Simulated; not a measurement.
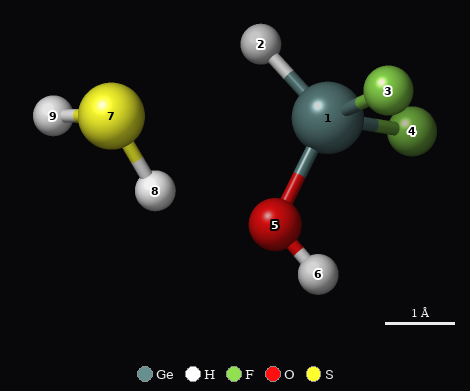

The structure as given in the input (ball-and-stick view, seen at a tilt; atoms are numbered from 1 in the order of the input). Sticks mark near contacts. Bond lengths as drawn: F–Ge 1.73 Å, Ge–H 1.52 Å, Ge–O 1.76 Å, H–O 0.97 Å and H–S 1.35 Å.

# Run report: GeH₄SOF₂, nudged elastic band

GeH₄SOF₂, computed with RKS B3LYP/def2-SVP.

One setting was made poor on purpose. It belongs to a series of runs on one base structure; here: band between the two ends. Figures and captions count atoms from 1; the log counts them from 0 in places.

**The input**
```yaml
crystal:
  periodic: [false, false, false]
  atoms:
    - { symbol: Ge, position_ang: [-0.174404, 0.261992, -0.032713] }
    - { symbol: H, position_ang: [0.343631, 0.614797, 1.347542] }
    - { symbol: F, position_ang: [1.059318, 0.331184, -1.243997] }
    - { symbol: F, position_ang: [-1.342528, 1.419223, -0.583928] }
    - { symbol: O, position_ang: [-0.945325, -1.32225, -0.079974] }
    - { symbol: H, position_ang: [-1.447301, -1.478258, -0.893512] }
    - { symbol: S, position_ang: [1.805005, -2.573827, 1.623034] }
    - { symbol: H, position_ang: [0.671844, -2.708299, 0.894143] }
    - { symbol: H, position_ang: [1.114661, -2.538961, 2.786503] }
basis:
  gaussian: { orbitals: def2-SVP }
hamiltonian:
  xc: b3lyp
neb:
  order_check: false
  images: 7
  f_tol: 0.2
  max_iterations: 60
  final_atoms:
    - { symbol: Ge, position_ang: [0.14909836, -0.65473749, -0.53589056] }
    - { symbol: H, position_ang: [0.42557896, -0.2617755, 3.76201102] }
    - { symbol: F, position_ang: [0.77087348, 0.13642536, -1.94224919] }
    - { symbol: F, position_ang: [-0.0050455, 0.55728327, 0.68594731] }
    - { symbol: O, position_ang: [-1.50975712, -1.16149963, -0.81127129] }
    - { symbol: H, position_ang: [-1.58941635, -1.83645831, -1.50088942] }
    - { symbol: S, position_ang: [1.6127683, -2.21318156, 0.00330981] }
    - { symbol: H, position_ang: [0.89918971, -2.57180472, 1.09872719] }
    - { symbol: H, position_ang: [0.33161117, 0.01134957, 3.05740312] }
  initial_path:
    images:
      - { positions_ang: [[-0.174404, 0.261992, -0.032713], [0.343631, 0.614797, 1.347542], [1.059318, 0.331184, -1.243997], [-1.342528, 1.419223, -0.583928], [-0.945325, -1.32225, -0.079974], [-1.447301, -1.478258, -0.893512], [1.805005, -2.573827, 1.623034], [0.671844, -2.708299, 0.894143], [1.114661, -2.538961, 2.786503]] }
      - { positions_ang: [[-0.14089499, 0.19872174, -0.01616691], [0.27922907, 0.45074068, 1.49280509], [1.17022731, 0.26057456, -1.09030745], [-1.22845575, 1.40978855, -0.5465699], [-0.93177641, -1.34975004, -0.19472713], [-1.40717051, -1.59003623, -0.6079616], [1.69606189, -2.43322447, 1.39026683], [0.65248187, -2.82458878, 0.81942552], [0.9951985, -2.11662501, 2.57033355]] }
      - { positions_ang: [[-0.10738597, 0.13545149, 0.00037917], [0.21482714, 0.28668436, 1.63806818], [1.28113662, 0.18996512, -0.93661789], [-1.11438349, 1.40035409, -0.50921181], [-0.91822781, -1.37725007, -0.30948025], [-1.36704001, -1.70181445, -0.32241119], [1.58711879, -2.29262195, 1.15749965], [0.63311974, -2.94087856, 0.74470803], [0.875736, -1.69428903, 2.35416411]] }
      - { positions_ang: [[-0.07387696, 0.07218123, 0.01692526], [0.15042521, 0.12262804, 1.78333127], [1.39204593, 0.11935568, -0.78292834], [-1.00031124, 1.39091964, -0.47185371], [-0.90467922, -1.40475011, -0.42423338], [-1.32690952, -1.81359268, -0.03686079], [1.47817568, -2.15201942, 0.92473248], [0.61375762, -3.05716834, 0.66999055], [0.7562735, -1.27195304, 2.13799466]] }
      - { positions_ang: [[-0.04036794, 0.00891098, 0.03347135], [0.08602328, -0.04142828, 1.92859436], [1.50295524, 0.04874624, -0.62923879], [-0.88623899, 1.38148519, -0.43449562], [-0.89113063, -1.43225015, -0.53898651], [-1.28677902, -1.9253709, 0.24868962], [1.36923257, -2.01141689, 0.69196531], [0.59439549, -3.17345813, 0.59527307], [0.636811, -0.84961705, 1.92182521]] }
      - { positions_ang: [[0.00699864, -0.15700114, -0.10886913], [0.1709122, -0.09651509, 2.38694852], [1.3199348, 0.07066602, -0.95749139], [-0.66594062, 1.17543471, -0.15438488], [-1.04578725, -1.36456252, -0.6070577], [-1.36243835, -1.90314276, -0.18870514], [1.43011651, -2.06185806, 0.51980143], [0.67059404, -3.02304477, 0.7211366], [0.56051104, -0.6343754, 2.20571969]] }
      - { positions_ang: [[0.05436521, -0.32291325, -0.25120961], [0.25580112, -0.15160189, 2.84530269], [1.13691436, 0.0925858, -1.28574399], [-0.44564225, 0.96938423, 0.12572585], [-1.20044387, -1.29687489, -0.6751289], [-1.43809768, -1.88091461, -0.6260999], [1.49100044, -2.11229922, 0.34763756], [0.7467926, -2.87263142, 0.84700013], [0.48421108, -0.41913374, 2.48961417]] }
      - { positions_ang: [[0.10173179, -0.48882537, -0.39355008], [0.34069004, -0.2066887, 3.30365686], [0.95389392, 0.11450558, -1.61399659], [-0.22534387, 0.76333375, 0.40583658], [-1.3551005, -1.22918726, -0.74320009], [-1.51375702, -1.85868646, -1.06349466], [1.55188437, -2.16274039, 0.17547368], [0.82299116, -2.72221807, 0.97286366], [0.40791112, -0.20389208, 2.77350864]] }
      - { positions_ang: [[0.14909836, -0.65473749, -0.53589056], [0.42557896, -0.2617755, 3.76201102], [0.77087348, 0.13642536, -1.94224919], [-0.0050455, 0.55728327, 0.68594731], [-1.50975712, -1.16149963, -0.81127129], [-1.58941635, -1.83645831, -1.50088942], [1.6127683, -2.21318156, 0.00330981], [0.89918971, -2.57180472, 1.09872719], [0.33161117, 0.01134957, 3.05740312]] }
```

Machine: 4 threads of Arm Neoverse V2, 24 GiB of memory available, shared host.

Run as:
```bash
dft run input.yaml --threads 4 --pin off --max-ram 5120MiB --backend cpu --events-out ev --progress --plain --runs-dir out
```

**What the program printed**
```
Engine: dft, aarch64-unknown-linux-gnu
Functional definition: B3LYP
  parameter a0 = 0.2
  parameter ax = 0.72
  parameter ac = 0.81
  exchange = (1 - a0 - ax)*slater_x + ax*b88_x + a0*exact_x
  correlation = (1 - ac)*vwn_rpa_c + ac*lyp_c
1149 factors; integrals over basis functions are off by at most 2.5e-4 eV
mean field evaluation 1: about -74880.1585 eV, gradient 6.7e1 eV
mean field evaluation 2: about -74865.2910 eV, gradient 1.2e2 eV
mean field evaluation 4: about -74887.3632 eV, gradient 5.6e0 eV
mean field evaluation 8: about -74887.4285 eV, gradient 4.3e-2 eV
mean field -74887.42847074 eV, -2752.0622357776 hartree, gradient 5.6e-5 eV, S^2 0.000000; 0 other end points of the search recorded, 0 dependent functions left out
the calculation of the forces begins
reference -74887.42870542 eV, -2752.0622444019 hartree; 39, 39 occupied and 73, 73 virtual orbitals, 1149 factors
1139 factors; integrals over basis functions are off by at most 1.0e-3 eV
mean field evaluation 16: about -74879.8486 eV, gradient 6.8e1 eV
mean field -74887.43390990 eV, -2752.0624356630 hartree, gradient 2.4e-5 eV, S^2 0.000000; 0 other end points of the search recorded, 0 dependent functions left out
[... from here on the field's lines of each further geometry are left out, up to the last ...]
NEB iter   1: max|band force component| = 9.482e1 eV/Å  barrier→ = 15.2992 eV  barrier← = 15.3046 eV  Δτ_max = 0.2000 Å  (247 SCF iters)
NEB iter   2: max|band force component| = 1.522e1 eV/Å  barrier→ = 3.0074 eV  barrier← = 3.0128 eV  Δτ_max = 0.2000 Å  (238 SCF iters)
NEB iter   3: max|band force component| = 1.021e1 eV/Å  barrier→ = 2.8314 eV  barrier← = 2.8368 eV  Δτ_max = 0.2000 Å  (219 SCF iters)
NEB iter   4: max|band force component| = 3.753e0 eV/Å  barrier→ = 2.4801 eV  barrier← = 2.4855 eV  Δτ_max = 0.2000 Å  (221 SCF iters)
NEB iter   5: max|band force component| = 2.101e0 eV/Å  barrier→ = 1.8491 eV  barrier← = 1.8546 eV  Δτ_max = 0.1896 Å  (217 SCF iters)
NEB iter   6: max|band force component| = 1.028e0 eV/Å  barrier→ = 1.6711 eV  barrier← = 1.6765 eV  Δτ_max = 0.1950 Å  (210 SCF iters)
NEB iter   7: max|band force component| = 1.566e0 eV/Å  barrier→ = 1.5196 eV  barrier← = 1.5250 eV  Δτ_max = 0.1001 Å  (208 SCF iters)
NEB iter   8: max|band force component| = 1.493e0 eV/Å  barrier→ = 1.7061 eV  barrier← = 1.7116 eV  Δτ_max = 0.1024 Å  (207 SCF iters)
NEB iter   9: max|band force component| = 7.940e-1 eV/Å  barrier→ = 1.7916 eV  barrier← = 1.7971 eV  Δτ_max = 0.1014 Å  (208 SCF iters)
NEB iter  10: max|band force component| = 6.770e-1 eV/Å  barrier→ = 1.8985 eV  barrier← = 1.9040 eV  Δτ_max = 0.1008 Å  (207 SCF iters)
NEB iter  11: max|band force component| = 8.128e-1 eV/Å  barrier→ = 2.0122 eV  barrier← = 2.0176 eV  CI = image 4  Δτ_max = 0.2000 Å  (207 SCF iters)
NEB iter  12: max|band force component| = 9.495e-1 eV/Å  barrier→ = 2.2120 eV  barrier← = 2.2174 eV  CI = image 4  Δτ_max = 0.1019 Å  (210 SCF iters)
NEB iter  13: max|band force component| = 4.512e-1 eV/Å  barrier→ = 2.3616 eV  barrier← = 2.3670 eV  CI = image 4  Δτ_max = 0.1984 Å  (207 SCF iters)
NEB iter  14: max|band force component| = 5.231e-1 eV/Å  barrier→ = 2.3156 eV  barrier← = 2.3211 eV  CI = image 4  Δτ_max = 0.1009 Å  (212 SCF iters)
NEB iter  15: max|band force component| = 3.035e-1 eV/Å  barrier→ = 2.2764 eV  barrier← = 2.2819 eV  CI = image 4  Δτ_max = 0.1007 Å  (206 SCF iters)
NEB iter  16: max|band force component| = 3.025e-1 eV/Å  barrier→ = 2.2665 eV  barrier← = 2.2719 eV  CI = image 4  Δτ_max = 0.0999 Å  (205 SCF iters)
NEB iter  17: max|band force component| = 2.287e-1 eV/Å  barrier→ = 2.2587 eV  barrier← = 2.2641 eV  CI = image 4  Δτ_max = 0.1001 Å  (207 SCF iters)
the calculation of the forces begins
reference -74887.42253205 eV, -2752.0620175346 hartree; 39, 39 occupied and 73, 73 virtual orbitals, 1140 factors
1151 factors; integrals over basis functions are off by at most 5.7e-4 eV
mean field evaluation 1120: about -74885.1766 eV, gradient 1.5e-5 eV
mean field -74885.17663598 eV, -2751.9794823766 hartree, gradient 9.8e-6 eV, S^2 0.000000; 1 other end points of the search recorded, 0 dependent functions left out
the calculation of the forces begins
reference -74885.17685460 eV, -2751.9794904108 hartree; 39, 39 occupied and 73, 73 virtual orbitals, 1151 factors
NEB iter  18: max|band force component| = 1.496e-1 eV/Å  barrier→ = 2.2518 eV  barrier← = 2.2573 eV  CI = image 4  Δτ_max = 0.0000 Å  (402 SCF iters)
```

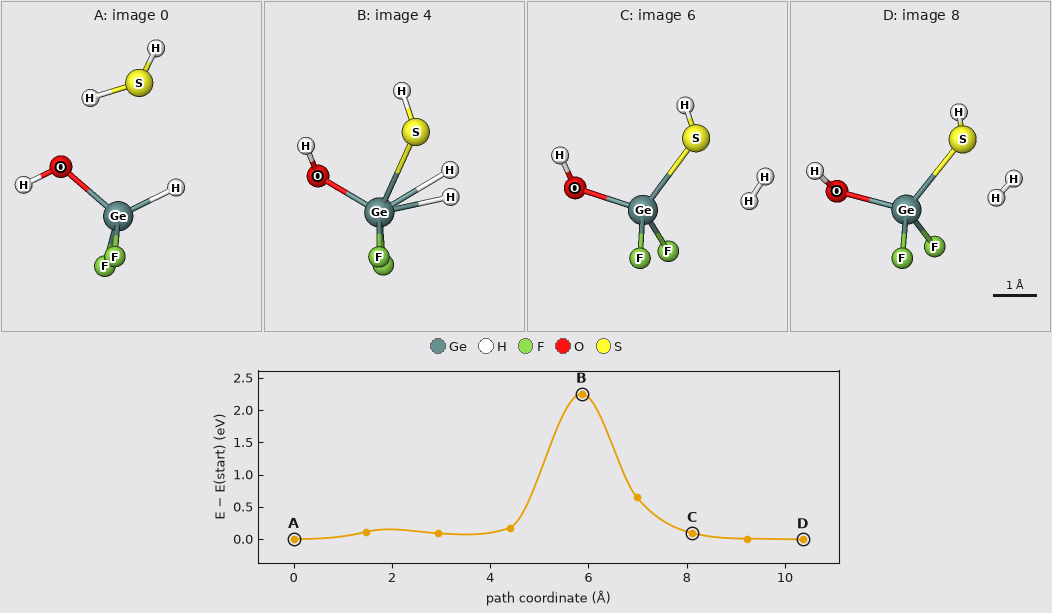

Images of the last band (counted from 0; ball-and-stick, seen at a tilt) above the energy along the path; the line is a cubic interpolation that uses the forces. The highest image is number 4, 2.252 eV above the start and 2.257 eV above the end (the climbing image); the end lies 0.005 eV below the start. A further maximum stands at image 1, 0.109 eV from the start, so the path isn't one elementary step. The path is 10.37 Å long. The band converged in 18 iterations.

```
Total energy: -74885.17685460 eV, -2751.9794904108 hartree
Atom 0 at     0.006491    -0.271399     0.060588 Å, force    -0.047554     0.055753    -0.079507 eV/Å
Atom 1 at     0.286452     0.036699     1.795335 Å, force    -0.040597     0.087667     0.027436 eV/Å
Atom 2 at     1.343349     0.248845    -0.904737 Å, force     0.046281    -0.002045    -0.048634 eV/Å
Atom 3 at    -0.848699     1.242238     0.154340 Å, force    -0.032555    -0.056070     0.015398 eV/Å
Atom 4 at    -1.304268    -1.267207    -0.557022 Å, force    -0.064561     0.031609    -0.023039 eV/Å
Atom 5 at    -1.014892    -2.170085    -0.755124 Å, force     0.061941     0.021370     0.008689 eV/Å
Atom 6 at     1.427777    -2.181540     0.907430 Å, force     0.004016    -0.083971    -0.039905 eV/Å
Atom 7 at     0.358128    -2.870722     1.377811 Å, force     0.010829    -0.000629     0.033631 eV/Å
Atom 8 at     0.830563    -0.761229     1.738477 Å, force     0.062200    -0.053684     0.105930 eV/Å
Dipole moment:    -0.032748    -0.631638     0.352556 e Å
this run last wrote the band of iteration 18 to [file]
```

**The last band as extended XYZ (Å, eV, eV/Å)**
```
9
Properties=species:S:1:pos:R:3:forces:R:3 image=0 energy=-74887.42847
Ge   -0.1744    0.2620   -0.0327   -0.0035   0.0031  -0.0046
H     0.3436    0.6148    1.3475    0.0018  -0.0012  -0.0002
F     1.0593    0.3312   -1.2440   -0.0012  -0.0002   0.0038
F    -1.3425    1.4192   -0.5839    0.0014  -0.0058  -0.0006
O    -0.9453   -1.3222   -0.0800    0.0015   0.0043   0.0003
H    -1.4473   -1.4783   -0.8935    0.0020   0.0010   0.0026
S     1.8050   -2.5738    1.6230   -0.0088   0.0025   0.0108
H     0.6718   -2.7083    0.8941   -0.0005  -0.0017   0.0010
H     1.1147   -2.5390    2.7865    0.0073  -0.0019  -0.0131
9
Properties=species:S:1:pos:R:3:forces:R:3 image=1 energy=-74887.31948
Ge   -0.2355    0.2636   -0.0745    0.0492  -0.0398  -0.0342
H    -0.0120    0.4846    1.4115    0.0341   0.0165   0.0239
F     1.2240    0.5135   -0.9644    0.0057   0.0339   0.0070
F    -1.3259    1.4764   -0.6763   -0.0302  -0.0765   0.0004
O    -0.8786   -1.3078   -0.5129    0.0480  -0.1486   0.1451
H    -1.7378   -1.3030   -0.9480   -0.1475   0.1602  -0.1644
S     1.6895   -2.5893    1.3523    0.0639   0.0423  -0.0130
H     0.5944   -3.3454    1.5888   -0.0318   0.0492  -0.0162
H     1.7667   -2.1869    2.6406    0.0087  -0.0372   0.0515
9
Properties=species:S:1:pos:R:3:forces:R:3 image=2 energy=-74887.33918
Ge   -0.3556    0.4145   -0.1545    0.0218   0.0875  -0.0505
H    -0.1748    0.4478    1.3595   -0.0090   0.1099   0.0413
F     1.1990    0.6034   -0.9021   -0.0704  -0.1114   0.0102
F    -1.2370    1.7881   -0.7205   -0.0397  -0.0722   0.0579
O    -1.2228   -0.9868   -0.7646    0.1036   0.1125   0.0008
H    -0.8660   -1.7845   -0.3465    0.0363  -0.0979  -0.0203
S     1.4280   -2.6956    1.1971   -0.0165  -0.0402   0.0077
H     0.6723   -3.6729    1.7501    0.0053  -0.0010   0.0027
H     1.6418   -2.1083    2.3986   -0.0314   0.0129  -0.0498
9
Properties=species:S:1:pos:R:3:forces:R:3 image=3 energy=-74887.25435
Ge   -0.2530    0.1769    0.0750   -0.0466  -0.0273   0.0150
H     0.0909    0.2200    1.5586   -0.0566   0.0798   0.0535
F     1.2065    0.2630   -0.8511    0.0163   0.0574  -0.0632
F    -1.1414    1.6109   -0.2764   -0.0807   0.1048  -0.0960
O    -1.2568   -1.1467   -0.4878    0.0105  -0.0741  -0.0985
H    -0.7301   -1.9254   -0.7324   -0.0168   0.1598   0.0857
S     1.4396   -2.6051    1.0571    0.0893   0.0316   0.1139
H     0.3435   -3.1125    1.6618   -0.0388  -0.0522   0.0651
H     1.3857   -1.4756    1.8123    0.1234  -0.2798  -0.0755
9
Properties=species:S:1:pos:R:3:forces:R:3 image=4 energy=-74885.17664
Ge    0.0065   -0.2714    0.0606   -0.0476   0.0558  -0.0795
H     0.2865    0.0367    1.7953   -0.0406   0.0877   0.0274
F     1.3433    0.2488   -0.9047    0.0463  -0.0020  -0.0486
F    -0.8487    1.2422    0.1543   -0.0326  -0.0561   0.0154
O    -1.3043   -1.2672   -0.5570   -0.0646   0.0316  -0.0230
H    -1.0149   -2.1701   -0.7551    0.0619   0.0214   0.0087
S     1.4278   -2.1815    0.9074    0.0040  -0.0840  -0.0399
H     0.3581   -2.8707    1.3778    0.0108  -0.0006   0.0336
H     0.8306   -0.7612    1.7385    0.0622  -0.0537   0.1059
9
Properties=species:S:1:pos:R:3:forces:R:3 image=5 energy=-74886.78001
Ge    0.0891   -0.4771   -0.1640    0.1490  -0.3391  -0.1553
H     0.3401    0.1349    2.3041    0.0524   0.0798   0.3784
F     1.2271    0.2703   -1.2284   -0.0576  -0.0196  -0.2783
F    -0.6274    0.9530    0.5049    0.1827  -0.2334   0.1885
O    -1.3634   -1.2558   -0.7674   -0.0339  -0.0592  -0.2268
H    -1.1733   -2.1889   -0.9480   -0.0848   0.0276  -0.1094
S     1.4016   -2.1635    0.5985   -0.0925   0.1471  -0.2657
H     0.4013   -2.7892    1.2648   -0.0356   0.0697   0.0115
H     0.7898   -0.4781    2.2526   -0.0797   0.3272   0.4570
9
Properties=species:S:1:pos:R:3:forces:R:3 image=6 energy=-74887.33539
Ge    0.0902   -0.5638   -0.3728    0.0145   0.0866  -0.0146
H     0.3780    0.1164    2.7614    0.0400  -0.0212   0.0762
F     0.9970    0.2341   -1.6114   -0.0937  -0.0659  -0.0445
F    -0.4043    0.7403    0.6506    0.0554  -0.1153  -0.0305
O    -1.4401   -1.2236   -0.9221   -0.0305  -0.0433  -0.0885
H    -1.3515   -2.1171   -1.2867    0.0041   0.0837  -0.0238
S     1.4598   -2.0959    0.4361   -0.0069  -0.0286   0.0322
H     0.4913   -2.6489    1.2094    0.0407   0.0453  -0.0243
H     0.8645   -0.4359    2.9525   -0.0234   0.0587   0.1177
9
Properties=species:S:1:pos:R:3:forces:R:3 image=7 energy=-74887.42230
Ge    0.1003   -0.6402   -0.5277    0.0024  -0.0182  -0.0369
H     0.3145   -0.0135    3.0910    0.0312  -0.0218  -0.0332
F     0.7745    0.1153   -1.9303   -0.0115  -0.0118   0.0026
F    -0.1510    0.6067    0.6393   -0.0172   0.0193   0.0281
O    -1.5270   -1.2014   -0.8731   -0.0137   0.0101  -0.0079
H    -1.5678   -1.8700   -1.5722    0.0275   0.0125   0.0217
S     1.5746   -2.1321    0.1515    0.0014  -0.0091   0.0121
H     0.8630   -2.3928    1.2758    0.0076  -0.0003  -0.0196
H     0.7038   -0.4663    3.5629   -0.0275   0.0193   0.0330
9
Properties=species:S:1:pos:R:3:forces:R:3 image=8 energy=-74887.43391
Ge    0.1491   -0.6547   -0.5359   -0.0200  -0.0039  -0.0127
H     0.4256   -0.2618    3.7620   -0.0017   0.0037  -0.0100
F     0.7709    0.1364   -1.9422   -0.0027  -0.0009   0.0043
F    -0.0050    0.5573    0.6859   -0.0002  -0.0009   0.0009
O    -1.5098   -1.1615   -0.8113    0.0268  -0.0024  -0.0049
H    -1.5894   -1.8365   -1.5009   -0.0016   0.0087   0.0090
S     1.6128   -2.2132    0.0033   -0.0086   0.0000   0.0080
H     0.8992   -2.5718    1.0987    0.0062  -0.0015  -0.0048
H     0.3316    0.0114    3.0574    0.0017  -0.0028   0.0102
```

**Key numbers**

| quantity | value |
| --- | --- |
| outcome | converged |
| highest image above the start | 2.252 eV |
| highest image above the end | 2.257 eV |
| wall time | 3.3 min (CPU time 12 min) |
| peak memory | 0.28 GiB |

**Remarks**

A deliberately poor setting: loose force. Whether the highest image is a saddle point, and of what order, was not checked.
